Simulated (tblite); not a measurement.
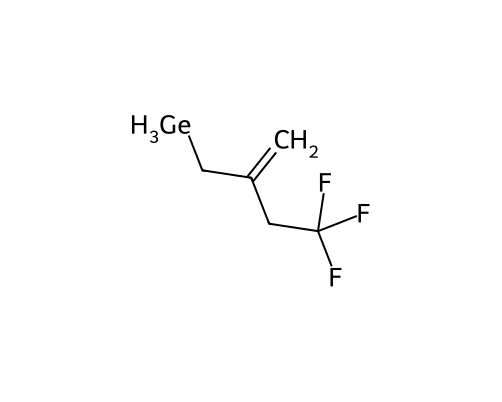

(Drawn from a calculation with tblite.)

2D structure.

**Transcribe the drawing into SMILES.**

C=C([CH2][GeH3])CC(F)(F)F

**What is the molecular formula?**

C5H9F3Ge.

**An optimisation with GFN2-xTB gave a structure of which point group?**

C1. Other conformers may differ.

The GFN2-xTB harmonic vibrations run behind this (18 atoms in its input) took 0.71 s on one thread of Arm Neoverse V1, with a peak memory of 0.18 GiB. The host was shared with other jobs, which can slow a run.
